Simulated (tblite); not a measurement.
## Run report: C₂H₉O₂Si₃, geometry relaxation (part 1 of 2)

System: C₂H₉O₂Si₃, multiplicity 2, SMILES CC(=O)[SiH2]O[SiH2][SiH2].
Method: GFN2-xTB geometry optimisation, gas phase (tblite 0.8.0).

It belongs to a series of runs on one base structure; here: H removed from Si.

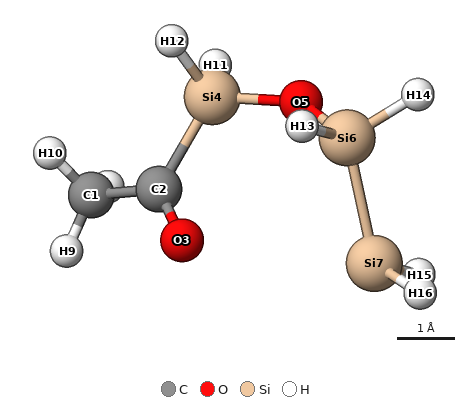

Figure 1. The structure as given in the input (ball-and-stick view, seen at a tilt; atoms are numbered from 1 in the order of the input).

**The input**
```
{"job": {"kind": "relax", "xc": "GFN2-xTB", "basis": "xTB"}, "charge": 0, "multiplicity": 2}
C      2.570800    -0.188500    -1.532100
C      1.169600    -0.115700    -0.976500
O      0.258400    -0.842600    -1.325200
Si     0.828400     1.160600     0.384700
O     -0.512700     0.847300     1.335000
Si    -2.116200     0.455400     1.119800
Si    -2.405000    -1.809200     0.809300
H      3.283100    -0.445700    -0.743000
H      2.604900    -0.958300    -2.307000
H      2.828900     0.772000    -1.977300
H      2.001700     1.235700     1.298100
H      0.679900     2.502500    -0.204700
H     -2.651900     1.221700    -0.023700
H     -2.849000     0.893900     2.329500
H     -1.842900    -2.571500     1.960200
H     -3.855500    -2.148300     0.713800
```

The first line tells a small driver script what to run in tblite; the rest is the geometry in Å.

Hardware: 1 CPU thread, shared host.

Launched with:
```bash
OMP_NUM_THREADS=1 python <driver script> task.json out
```

**Log**
```
step      E/eV     max force
  0    -604.23436    1.876
  1    -604.32220    0.858
  2    -604.37575    0.878
  3    -604.39861    0.556
  4    -604.42302    0.452
  5    -604.44032    0.426
  6    -604.47439    0.455
  7    -604.49694    0.473
  8    -604.51892    0.474
  9    -604.53178    0.310
 10    -604.53885    0.158
 11    -604.54225    0.174
 12    -604.54655    0.178
 13    -604.55088    0.192
 14    -604.55490    0.154
 15    -604.55779    0.132
 16    -604.55994    0.123
 17    -604.56175    0.140
 18    -604.56368    0.135
 19    -604.56595    0.105
 20    -604.56836    0.129
 21    -604.57034    0.105
 22    -604.57157    0.066
 23    -604.57227    0.051
 24    -604.57289    0.059
 25    -604.57361    0.067
 26    -604.57435    0.069
 27    -604.57504    0.057
 28    -604.57581    0.081
 29    -604.57688    0.107
 30    -604.57830    0.103
 31    -604.57964    0.083
 32    -604.58050    0.064
 33    -604.58103    0.058
 34    -604.58168    0.070
 35    -604.58289    0.105
 36    -604.58477    0.123
 37    -604.58696    0.125
 38    -604.58880    0.102
 39    -604.59040    0.105
 40    -604.59236    0.165
 41    -604.59513    0.196
 42    -604.59830    0.163
 43    -604.60096    0.173
 44    -604.60282    0.139
 45    -604.60434    0.125
 46    -604.60573    0.136
 47    -604.60688    0.099
 48    -604.60781    0.116
 49    -604.60880    0.094
 50    -604.61050    0.108
 51    -604.61203    0.102
 52    -604.61356    0.103
 53    -604.61477    0.102
 54    -604.61609    0.094
 55    -604.61766    0.114
 56    -604.62090    0.187
 57    -604.61286    0.502
 58    -604.62201    0.215
 59    -604.62248    0.225
 60    -604.62296    0.253
 61    -604.62321    0.269
 62    -604.62355    0.268
 63    -604.62445    0.252
 64    -604.62496    0.226
 65    -604.62529    0.205
 66    -604.62550    0.191
 67    -604.62574    0.188
 68    -604.62606    0.185
 69    -604.62648    0.177
 70    -604.62691    0.169
 71    -604.62731    0.160
 72    -604.62769    0.164
 73    -604.62808    0.157
 74    -604.62843    0.135
 75    -604.62867    0.115
 76    -604.62892    0.093
 77    -604.62924    0.098
 78    -604.62963    0.105
 79    -604.63006    0.108
 80    -604.63049    0.101
 81    -604.63089    0.085
 82    -604.63122    0.077
 83    -604.63147    0.061
 84    -604.63168    0.057
 85    -604.63197    0.065
 86    -604.63236    0.083
 87    -604.63281    0.082
 88    -604.63321    0.067
 89    -604.63348    0.049
 90    -604.63362    0.046
 91    -604.63369    0.040
 92    -604.63374    0.035
 93    -604.63380    0.032
 94    -604.63384    0.029
 95    -604.63385    0.030
 96    -604.63386    0.032
 97    -604.63387    0.033
 98    -604.63388    0.035
 99    -604.63389    0.033
100    -604.63391    0.029
101    -604.63392    0.028
102    -604.63393    0.027
103    -604.63395    0.027
104    -604.63396    0.026
105    -604.63398    0.025
106    -604.63399    0.024
107    -604.63400    0.024
108    -604.63400    0.024
109    -604.63401    0.023
110    -604.63402    0.022
111    -604.63404    0.021
112    -604.63405    0.020
113    -604.63406    0.021
114    -604.63407    0.020
115    -604.63408    0.019
116    -604.63411    0.018
117    -604.63415    0.020
118    -604.63420    0.022
119    -604.63424    0.018
120    -604.63426    0.011
121    -604.63428    0.008
```

**Trajectory as extended XYZ (Å, eV, eV/Å), 14 of the 122 frames kept, from step=0 to step=121**
```
16
Properties=species:S:1:pos:R:3:forces:R:3 step=0 energy=-604.23436
C     2.5708   -0.1885   -1.5321   -0.2940  -0.3930  -0.3360
C     1.1696   -0.1157   -0.9765   -0.2890  -0.2090   0.2990
O     0.2584   -0.8426   -1.3252    0.3450  -0.0750  -0.2640
Si    0.8284    1.1606    0.3847   -0.6520   0.6930   1.6170
O    -0.5127    0.8473    1.3350    0.8560   0.1110  -1.2000
Si   -2.1162    0.4554    1.1198   -0.1560  -0.4170  -0.1960
Si   -2.4050   -1.8092    0.8093    0.0440   0.3830   0.3570
H     3.2831   -0.4457   -0.7430   -0.2120   0.2190  -0.1250
H     2.6049   -0.9583   -2.3070    0.1010   0.0540   0.0400
H     2.8289    0.7720   -1.9773    0.0520  -0.0480   0.1990
H     2.0017    1.2357    1.2981   -0.4760  -0.2070  -0.1360
H     0.6799    2.5025   -0.2047   -0.1180  -0.2210  -0.0510
H    -2.6519    1.2217   -0.0237    0.1730   0.0230   0.1600
H    -2.8490    0.8939    2.3295    0.4330   0.2300  -0.0920
H    -1.8429   -2.5715    1.9602   -0.1830  -0.0860  -0.2940
H    -3.8555   -2.1483    0.7138    0.3770  -0.0580   0.0220
16
Properties=species:S:1:pos:R:3:forces:R:3 step=9 energy=-604.53178
C     2.5272   -0.1943   -1.5263   -0.0330   0.0140   0.0160
C     1.1452   -0.1215   -0.9382   -0.1160   0.0630   0.0630
O     0.2469   -0.8511   -1.3045    0.0690  -0.0030   0.0290
Si    0.8270    1.2026    0.4208    0.0960   0.1500   0.0100
O    -0.5307    0.8057    1.1619   -0.0380  -0.0490   0.1600
Si   -2.1441    0.4451    1.0780    0.1860   0.0730   0.0180
Si   -2.3588   -1.7966    0.8496   -0.0400  -0.0070   0.0210
H     3.2352   -0.4150   -0.7305   -0.0030  -0.0510  -0.0060
H     2.5760   -0.9540   -2.2998    0.0820  -0.0500  -0.0650
H     2.7935    0.7786   -1.9331   -0.0290   0.0060  -0.0300
H     1.9127    1.1639    1.4171   -0.2650   0.0280  -0.1580
H     0.6303    2.5010   -0.2486    0.1430  -0.1590   0.0980
H    -2.6190    1.2725   -0.0335   -0.1320  -0.0400  -0.0370
H    -2.6160    1.0593    2.3300    0.0380   0.1110  -0.0050
H    -1.8668   -2.6890    1.9128    0.0760  -0.0190  -0.0400
H    -3.7660   -2.1984    0.7052   -0.0350  -0.0670  -0.0740
16
Properties=species:S:1:pos:R:3:forces:R:3 step=19 energy=-604.56595
C     2.5142   -0.1964   -1.5310   -0.0890   0.0060   0.0390
C     1.1272   -0.1277   -0.9366    0.0360   0.0670   0.0710
O     0.2353   -0.8756   -1.2789    0.0850   0.0310   0.0160
Si    0.8172    1.2090    0.4222   -0.0130  -0.0760  -0.0710
O    -0.5210    0.7962    1.1939   -0.0040   0.0480  -0.0790
Si   -2.1379    0.4609    1.1027    0.0340   0.0520   0.0110
Si   -2.3721   -1.7784    0.8683    0.0120   0.0090  -0.0510
H     3.2180   -0.4220   -0.7293   -0.0440   0.0040  -0.0660
H     2.5807   -0.9558   -2.3085   -0.0010   0.0310   0.0270
H     2.7771    0.7811   -1.9352   -0.0300  -0.0730   0.0200
H     1.8536    1.1669    1.4458    0.0290   0.0020  -0.0140
H     0.6885    2.5080   -0.2478    0.0100  -0.0800   0.0510
H    -2.6662    1.2263   -0.0372    0.0020  -0.0400   0.0040
H    -2.5521    1.1760    2.3190   -0.0680   0.0550   0.0540
H    -1.8205   -2.7130    1.8584    0.0450  -0.0250   0.0010
H    -3.7497   -2.2466    0.6553   -0.0020  -0.0120  -0.0140
16
Properties=species:S:1:pos:R:3:forces:R:3 step=28 energy=-604.57581
C     2.5036   -0.1982   -1.5302   -0.0530  -0.0250   0.0170
C     1.1281   -0.1372   -0.9172   -0.0130   0.0070   0.0050
O     0.2376   -0.8895   -1.2524    0.0130  -0.0320   0.0010
Si    0.8207    1.1952    0.4317   -0.0040   0.0050   0.0070
O    -0.5396    0.8271    1.1818    0.0260   0.0210   0.0300
Si   -2.1547    0.4803    1.1339    0.0020   0.0230  -0.0440
Si   -2.3611   -1.7579    0.8648    0.0280  -0.0140  -0.0240
H     3.2144   -0.4307   -0.7381    0.0040   0.0330  -0.0560
H     2.5585   -0.9570   -2.3090    0.0080   0.0320   0.0050
H     2.7560    0.7806   -1.9368    0.0010  -0.0730   0.0340
H     1.8629    1.1581    1.4486    0.0180  -0.0320   0.0370
H     0.7205    2.4907   -0.2353   -0.0030   0.0400  -0.0240
H    -2.6938    1.1864   -0.0368   -0.0330   0.0360  -0.0130
H    -2.5669    1.2487    2.3225   -0.0270  -0.0050   0.0160
H    -1.7742   -2.7208    1.8057    0.0430  -0.0210   0.0120
H    -3.7198   -2.2670    0.6278   -0.0100   0.0040  -0.0010
16
Properties=species:S:1:pos:R:3:forces:R:3 step=37 energy=-604.58696
C     2.4675   -0.2148   -1.5260   -0.0060  -0.0060   0.0180
C     1.1126   -0.1737   -0.8713   -0.0730   0.1010  -0.0110
O     0.2256   -0.9453   -1.1743    0.0380  -0.0150   0.0320
Si    0.8292    1.1922    0.4512   -0.0970   0.0290   0.0070
O    -0.5630    0.9222    1.1863   -0.0610  -0.0320  -0.0050
Si   -2.1678    0.5133    1.1243    0.0310   0.0120  -0.0830
Si   -2.2890   -1.7314    0.8371   -0.0110  -0.0100  -0.0420
H     3.2149   -0.4381   -0.7691    0.0130  -0.0540   0.0490
H     2.5029   -0.9632   -2.3119    0.0270  -0.0410  -0.0580
H     2.7061    0.7674   -1.9266   -0.0510   0.0130  -0.0400
H     1.8543    1.0862    1.4817    0.0190   0.0240   0.0290
H     0.7663    2.4879   -0.2282    0.0700  -0.0430   0.0090
H    -2.7529    1.2106   -0.0358    0.0490  -0.0180  -0.0130
H    -2.6202    1.2816    2.2951   -0.0030  -0.0080   0.0940
H    -1.6510   -2.7206    1.7189    0.0240   0.0430  -0.0010
H    -3.6429   -2.2655    0.6096    0.0310   0.0050   0.0140
16
Properties=species:S:1:pos:R:3:forces:R:3 step=47 energy=-604.60688
C     2.3889   -0.2393   -1.5264    0.0210  -0.0210   0.0270
C     1.0688   -0.2116   -0.8008   -0.0180   0.0770  -0.0590
O     0.2058   -1.0392   -1.0153   -0.0210   0.0010   0.0010
Si    0.8182    1.1958    0.4877    0.0160  -0.0210  -0.0130
O    -0.6172    1.0510    1.1659   -0.0340   0.0000   0.0070
Si   -2.1975    0.5513    1.0919    0.0400   0.0220  -0.0760
Si   -2.1682   -1.6854    0.7378   -0.0440   0.0110   0.0010
H     3.1582   -0.4698   -0.7930    0.0650   0.0070   0.0110
H     2.4094   -0.9887   -2.3151   -0.0530  -0.0020   0.0110
H     2.6062    0.7446   -1.9371   -0.0310  -0.0310   0.0200
H     1.7877    1.0104    1.5604    0.0440   0.0220   0.0370
H     0.9168    2.4776   -0.2087    0.0060  -0.0180   0.0040
H    -2.7701    1.2638   -0.0667   -0.0090  -0.0100   0.0430
H    -2.6859    1.2475    2.2965    0.0070  -0.0050  -0.0030
H    -1.4173   -2.6271    1.5805    0.0110   0.0290  -0.0220
H    -3.5111   -2.2720    0.6033    0.0010  -0.0630   0.0100
16
Properties=species:S:1:pos:R:3:forces:R:3 step=56 energy=-604.62090
C     2.2674   -0.2896   -1.5010   -0.0300   0.0070  -0.0340
C     1.0109   -0.2541   -0.6739    0.0000   0.0820  -0.0590
O     0.1503   -1.1132   -0.8136    0.0090  -0.0930   0.1540
Si    0.8355    1.1981    0.5617   -0.1010  -0.0080   0.0150
O    -0.6764    1.2406    1.0910    0.0790  -0.1020  -0.0580
Si   -2.2147    0.6150    1.0125    0.0660   0.0780  -0.0710
Si   -2.0545   -1.6124    0.6036    0.0840  -0.0350   0.0260
H     3.1048   -0.5096   -0.8398   -0.0120   0.0160  -0.0240
H     2.2055   -1.0514   -2.2761    0.0310   0.0190   0.0070
H     2.4352    0.6913   -1.9403    0.0450  -0.0430  -0.0310
H     1.7037    0.9310    1.7088   -0.0240   0.0580  -0.0010
H     1.1407    2.4383   -0.1629   -0.0570  -0.0770   0.1020
H    -2.8320    1.3671   -0.0989   -0.0080  -0.0410   0.0430
H    -2.7272    1.1979    2.2638   -0.0200   0.0050   0.0160
H    -1.0536   -2.4358    1.3095   -0.1180   0.0620  -0.1310
H    -3.3030   -2.4040    0.6166    0.0560   0.0730   0.0460
```

Run time: the GFN2-xTB geometry optimisation behind this (16 atoms in its input) took 0.97 s of wall time on one thread of Arm Neoverse V2, with a peak memory of 0.18 GiB. The machine was shared, so the time is rough.
